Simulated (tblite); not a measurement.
# Geometry relaxation, with input and output: C6H14OSi2 (part 1 of 2)

The run: geometry relaxation of C6H14OSi2. Method and program: GFN2-xTB geometry optimisation, gas phase (tblite 0.8.0).

It belongs to a series of runs on one base structure; here: H on C replaced by OCH3.

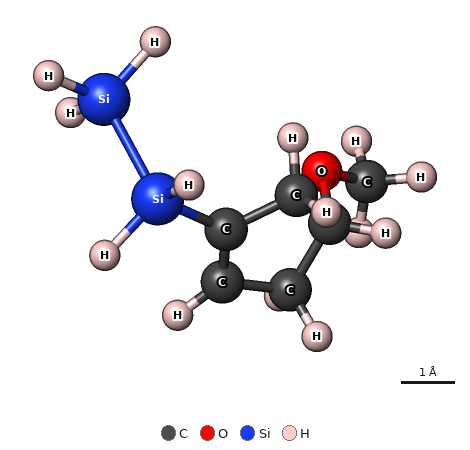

The input geometry (ball-and-stick view, seen at a tilt). Bond lengths as drawn: C–C 1.34 to 1.54 Å, C–H 1.09 to 1.10 Å, C–O 1.41 to 1.44 Å, C–Si 1.83 Å, H–Si 1.49 Å and Si–Si 2.32 Å.

### Input file
```
{"job": {"kind": "relax", "xc": "GFN2-xTB", "basis": "xTB"}, "charge": 0, "multiplicity": 1}
C     -2.967100     1.566400    -0.588900
O     -1.608400     1.203100    -0.606500
C     -1.388200    -0.171100    -0.986300
C     -1.602000    -1.119200     0.185700
C     -0.211600    -1.353500     0.710300
C      0.713800    -0.910400    -0.158400
Si     2.529800    -0.953800     0.029000
Si     3.363900     1.108000     0.675200
C      0.084600    -0.337100    -1.389500
H     -3.400600     1.491700    -1.590900
H     -3.552800     0.947400     0.103900
H     -3.050300     2.607300    -0.260300
H     -2.059400    -0.403400    -1.824900
H     -2.018900    -2.082500    -0.138600
H     -2.234000    -0.694000     0.982900
H     -0.016200    -1.824700     1.668900
H      2.896600    -1.985900     1.044600
H      3.135400    -1.375900    -1.261400
H      3.040900     2.145600    -0.341600
H      4.844500     1.044700     0.816100
H      2.792600     1.536900     1.986400
H      0.173700    -1.044200    -2.217000
H      0.528900     0.631400    -1.672600
```

The first line tells a small driver script what to run in tblite; the rest is the geometry in Å.

Run on 1 CPU thread, shared host.

Command:
```bash
OMP_NUM_THREADS=1 python <driver script> task.json out
```

### What the program printed
```
step      E/eV     max force
  0    -747.43711    1.510
  1    -747.49974    1.055
  2    -747.52707    0.352
  3    -747.53922    0.282
  4    -747.54797    0.140
  5    -747.55029    0.118
  6    -747.55387    0.138
  7    -747.55664    0.166
  8    -747.55975    0.121
  9    -747.56161    0.085
 10    -747.56275    0.071
 11    -747.56362    0.081
 12    -747.56462    0.075
 13    -747.56557    0.060
 14    -747.56625    0.052
 15    -747.56665    0.048
 16    -747.56693    0.042
 17    -747.56720    0.038
 18    -747.56749    0.044
 19    -747.56782    0.045
 20    -747.56819    0.051
 21    -747.56856    0.053
 22    -747.56892    0.043
 23    -747.56928    0.054
 24    -747.56962    0.056
 25    -747.56988    0.035
 26    -747.57005    0.023
 27    -747.57019    0.026
 28    -747.57035    0.033
 29    -747.57053    0.033
 30    -747.57068    0.027
 31    -747.57083    0.029
 32    -747.57102    0.038
 33    -747.57130    0.046
 34    -747.57164    0.048
 35    -747.57199    0.040
 36    -747.57230    0.037
 37    -747.57264    0.049
 38    -747.57303    0.057
 39    -747.57340    0.051
 40    -747.57367    0.031
 41    -747.57388    0.036
 42    -747.57407    0.031
 43    -747.57427    0.034
 44    -747.57444    0.024
 45    -747.57457    0.031
 46    -747.57472    0.038
 47    -747.57493    0.040
 48    -747.57518    0.042
 49    -747.57539    0.027
 50    -747.57553    0.027
 51    -747.57567    0.027
 52    -747.57580    0.028
 53    -747.57593    0.026
 54    -747.57607    0.023
 55    -747.57619    0.025
 56    -747.57632    0.026
 57    -747.57645    0.025
 58    -747.57655    0.022
 59    -747.57663    0.019
 60    -747.57669    0.021
 61    -747.57675    0.021
 62    -747.57681    0.020
 63    -747.57688    0.019
 64    -747.57695    0.017
 65    -747.57702    0.020
 66    -747.57709    0.026
 67    -747.57716    0.019
 68    -747.57723    0.017
 69    -747.57729    0.016
 70    -747.57734    0.014
 71    -747.57738    0.013
 72    -747.57741    0.013
 73    -747.57744    0.013
 74    -747.57748    0.016
 75    -747.57751    0.013
 76    -747.57754    0.015
 77    -747.57757    0.015
 78    -747.57760    0.012
 79    -747.57764    0.015
 80    -747.57769    0.017
 81    -747.57775    0.019
 82    -747.57783    0.024
 83    -747.57794    0.024
 84    -747.57808    0.024
 85    -747.57827    0.027
 86    -747.57846    0.024
 87    -747.57861    0.026
 88    -747.57875    0.026
 89    -747.57892    0.026
 90    -747.57910    0.027
 91    -747.57928    0.029
 92    -747.57945    0.035
 93    -747.57962    0.039
 94    -747.57985    0.038
 95    -747.58023    0.035
 96    -747.58051    0.033
 97    -747.58068    0.035
 98    -747.58088    0.042
 99    -747.58110    0.035
100    -747.58144    0.028
101    -747.58157    0.030
102    -747.58177    0.027
103    -747.58194    0.033
104    -747.58210    0.032
105    -747.58224    0.045
106    -747.58240    0.032
107    -747.58268    0.032
108    -747.58296    0.039
109    -747.58322    0.035
110    -747.58348    0.039
111    -747.58367    0.036
112    -747.58385    0.037
113    -747.58402    0.033
114    -747.58417    0.023
115    -747.58428    0.020
116    -747.58435    0.016
117    -747.58440    0.015
118    -747.58443    0.014
119    -747.58446    0.012
120    -747.58448    0.010
```

### Trajectory as extended XYZ (Å, eV, eV/Å), 10 of the 121 frames kept, from step=0 to step=120
```
23
Properties=species:S:1:pos:R:3:forces:R:3 step=0 energy=-747.43711
C    -2.9671    1.5664   -0.5889    0.0260   0.0860   0.1210
O    -1.6084    1.2031   -0.6065   -0.0390  -0.4420  -0.1400
C    -1.3882   -0.1711   -0.9863   -0.3660   0.8700  -0.2530
C    -1.6020   -1.1192    0.1857    0.0860  -0.4330   0.8330
C    -0.2116   -1.3535    0.7103    0.5090   0.3510  -0.6400
C     0.7138   -0.9104   -0.1584   -1.0500  -0.5490   0.6280
Si    2.5298   -0.9538    0.0290    1.4660  -0.1640   0.3230
Si    3.3639    1.1080    0.6752   -0.0120   0.1810   0.0920
C     0.0846   -0.3371   -1.3895   -0.1370   0.3270   0.1890
H    -3.4006    1.4917   -1.5909   -0.0820  -0.0850  -0.0880
H    -3.5528    0.9474    0.1039    0.0330  -0.0130  -0.0820
H    -3.0503    2.6073   -0.2603    0.2590  -0.1660  -0.0270
H    -2.0594   -0.4034   -1.8249   -0.0550   0.0210  -0.0200
H    -2.0189   -2.0825   -0.1386   -0.1390   0.2140   0.0440
H    -2.2340   -0.6940    0.9829    0.0370  -0.1230  -0.4020
H    -0.0162   -1.8247    1.6689   -0.0790   0.1570  -0.3440
H     2.8966   -1.9859    1.0446   -0.1420   0.1610  -0.3090
H     3.1354   -1.3759   -1.2614   -0.1490  -0.0280   0.1910
H     3.0409    2.1456   -0.3416    0.1460  -0.1790   0.3350
H     4.8445    1.0447    0.8161   -0.3980   0.1160  -0.0160
H     2.7926    1.5369    1.9864    0.2410  -0.0430  -0.4280
H     0.1737   -1.0442   -2.2170    0.0600   0.1150  -0.0490
H     0.5289    0.6314   -1.6726   -0.2150  -0.3740   0.0420
23
Properties=species:S:1:pos:R:3:forces:R:3 step=13 energy=-747.56557
C    -2.9662    1.5621   -0.5949   -0.0210   0.0270   0.0050
O    -1.6177    1.1846   -0.6254   -0.0080  -0.0470  -0.0200
C    -1.4114   -0.1679   -0.9889    0.0390  -0.0240  -0.0390
C    -1.6072   -1.1290    0.2024    0.0320  -0.0070   0.0200
C    -0.2095   -1.3571    0.6940    0.0300  -0.0120  -0.0210
C     0.7176   -0.9315   -0.1572    0.0140   0.0050  -0.0140
Si    2.5828   -0.9693    0.0479   -0.0160   0.0330  -0.0100
Si    3.3710    1.1154    0.6757   -0.0110  -0.0420  -0.0150
C     0.0683   -0.3311   -1.3768    0.0490  -0.0160   0.0190
H    -3.4218    1.4854   -1.5906   -0.0050  -0.0030  -0.0310
H    -3.5552    0.9522    0.0995    0.0030   0.0000   0.0290
H    -2.9878    2.5979   -0.2666   -0.0130   0.0570   0.0110
H    -2.0812   -0.4167   -1.8260   -0.0060  -0.0050   0.0050
H    -2.0597   -2.0697   -0.1251   -0.0170   0.0160   0.0330
H    -2.2446   -0.6896    0.9713    0.0000  -0.0090   0.0020
H    -0.0158   -1.8285    1.6435   -0.0280  -0.0070  -0.0320
H     2.9012   -2.0309    1.0158   -0.0150   0.0130  -0.0060
H     3.1362   -1.4220   -1.2419   -0.0070   0.0030   0.0220
H     3.0685    2.1667   -0.2988   -0.0060   0.0010  -0.0190
H     4.8291    1.1085    0.8276    0.0190   0.0060   0.0010
H     2.8257    1.5697    1.9563   -0.0100   0.0030   0.0230
H     0.1757   -1.0072   -2.2289    0.0080   0.0340   0.0050
H     0.4974    0.6350   -1.6467   -0.0300  -0.0260   0.0310
23
Properties=species:S:1:pos:R:3:forces:R:3 step=27 energy=-747.57019
C    -2.9698    1.5674   -0.6009   -0.0020  -0.0030  -0.0010
O    -1.6261    1.1717   -0.6480    0.0050   0.0210   0.0090
C    -1.4143   -0.1848   -0.9953    0.0050   0.0230  -0.0050
C    -1.6058   -1.1339    0.2077    0.0050   0.0090  -0.0060
C    -0.2066   -1.3803    0.6813    0.0170   0.0000   0.0010
C     0.7194   -0.9421   -0.1637   -0.0030   0.0000  -0.0150
Si    2.5825   -0.9672    0.0477   -0.0010   0.0160   0.0060
Si    3.3731    1.1157    0.6753   -0.0040  -0.0070  -0.0070
C     0.0717   -0.3242   -1.3725   -0.0010   0.0050  -0.0100
H    -3.4440    1.4837   -1.5881    0.0040  -0.0130  -0.0040
H    -3.5537    0.9770    0.1150    0.0030   0.0050   0.0090
H    -2.9682    2.6101   -0.2877   -0.0180  -0.0080  -0.0090
H    -2.0806   -0.4475   -1.8309    0.0080  -0.0070   0.0040
H    -2.0863   -2.0687   -0.0940   -0.0130   0.0090   0.0000
H    -2.2183   -0.6723    0.9844   -0.0020  -0.0010  -0.0030
H    -0.0154   -1.8686    1.6213    0.0040  -0.0180   0.0140
H     2.8842   -2.0218    1.0254    0.0150  -0.0170   0.0120
H     3.1435   -1.4244   -1.2355    0.0060  -0.0070   0.0040
H     3.0645    2.1577   -0.3095   -0.0010  -0.0030   0.0120
H     4.8330    1.1224    0.8283   -0.0170  -0.0060  -0.0050
H     2.8255    1.5681    1.9577    0.0010   0.0020  -0.0150
H     0.2026   -0.9680   -2.2447   -0.0040  -0.0050  -0.0040
H     0.4843    0.6572   -1.6072   -0.0050   0.0060   0.0130
23
Properties=species:S:1:pos:R:3:forces:R:3 step=40 energy=-747.57367
C    -2.9841    1.5628   -0.6096    0.0100  -0.0160   0.0020
O    -1.6345    1.1880   -0.6548    0.0200  -0.0040   0.0010
C    -1.4064   -0.1696   -0.9875    0.0260   0.0010  -0.0120
C    -1.5989   -1.1184    0.2166    0.0010   0.0000  -0.0020
C    -0.1996   -1.4134    0.6622   -0.0060   0.0190   0.0100
C     0.7272   -0.9633   -0.1760    0.0020  -0.0050   0.0050
Si    2.5891   -0.9886    0.0547   -0.0080   0.0060  -0.0100
Si    3.3545    1.1095    0.6650   -0.0050  -0.0240  -0.0070
C     0.0820   -0.2982   -1.3615    0.0260   0.0050   0.0070
H    -3.4677    1.4166   -1.5847   -0.0090  -0.0020   0.0020
H    -3.5433    0.9982    0.1452   -0.0280   0.0090   0.0070
H    -3.0000    2.6204   -0.3517   -0.0110  -0.0140  -0.0050
H    -2.0652   -0.4468   -1.8246    0.0030   0.0070   0.0010
H    -2.1236   -2.0326   -0.0728   -0.0020  -0.0050  -0.0090
H    -2.1760   -0.6369    1.0085    0.0080   0.0040   0.0070
H    -0.0085   -1.9366    1.5843   -0.0030   0.0060  -0.0060
H     2.8982   -2.0288    1.0490   -0.0200   0.0120  -0.0200
H     3.1751   -1.4528   -1.2152   -0.0080  -0.0080   0.0050
H     3.0419    2.1499   -0.3204    0.0040  -0.0160   0.0040
H     4.8149    1.1046    0.8089   -0.0090   0.0240   0.0070
H     2.8072    1.5726    1.9438    0.0110  -0.0080  -0.0110
H     0.2191   -0.9024   -2.2609   -0.0070  -0.0050   0.0150
H     0.4941    0.6928   -1.5522    0.0060   0.0140   0.0100
23
Properties=species:S:1:pos:R:3:forces:R:3 step=53 energy=-747.57593
C    -2.9990    1.5519   -0.6123   -0.0030  -0.0020  -0.0060
O    -1.6422    1.2002   -0.6496   -0.0130  -0.0050  -0.0220
C    -1.3936   -0.1534   -0.9829   -0.0090  -0.0110   0.0190
C    -1.5926   -1.1048    0.2188   -0.0010  -0.0050   0.0070
C    -0.1962   -1.4234    0.6565   -0.0010   0.0000  -0.0040
C     0.7347   -0.9677   -0.1738   -0.0050   0.0150  -0.0010
Si    2.5963   -1.0071    0.0499   -0.0050   0.0000   0.0080
Si    3.3517    1.0964    0.6532    0.0050  -0.0020   0.0010
C     0.0982   -0.2733   -1.3457   -0.0080   0.0060  -0.0040
H    -3.4836    1.3590   -1.5794    0.0020   0.0060   0.0160
H    -3.5501    1.0096    0.1663    0.0160   0.0050  -0.0130
H    -3.0338    2.6187   -0.3962   -0.0030  -0.0180  -0.0030
H    -2.0419   -0.4369   -1.8269    0.0070   0.0150   0.0130
H    -2.1392   -2.0073   -0.0677    0.0150  -0.0010   0.0020
H    -2.1514   -0.6130    1.0181   -0.0020  -0.0030  -0.0050
H    -0.0094   -1.9662    1.5679   -0.0050   0.0060   0.0000
H     2.8827   -2.0423    1.0539    0.0120  -0.0050  -0.0040
H     3.1796   -1.4885   -1.2150   -0.0090   0.0030   0.0130
H     3.0250    2.1263   -0.3387    0.0020  -0.0120   0.0030
H     4.8103    1.1279    0.8074    0.0000  -0.0030  -0.0080
H     2.7987    1.5582    1.9298   -0.0060  -0.0070  -0.0090
H     0.2384   -0.8586   -2.2567    0.0110   0.0070  -0.0060
H     0.5127    0.7215   -1.5105    0.0020   0.0080   0.0060
```

The GFN2-xTB geometry optimisation behind this (23 atoms in its input) took 1.2 s (wall time) on one thread of Arm Neoverse V1, with a peak memory of 0.18 GiB. The machine was shared with other jobs, which can slow a run.
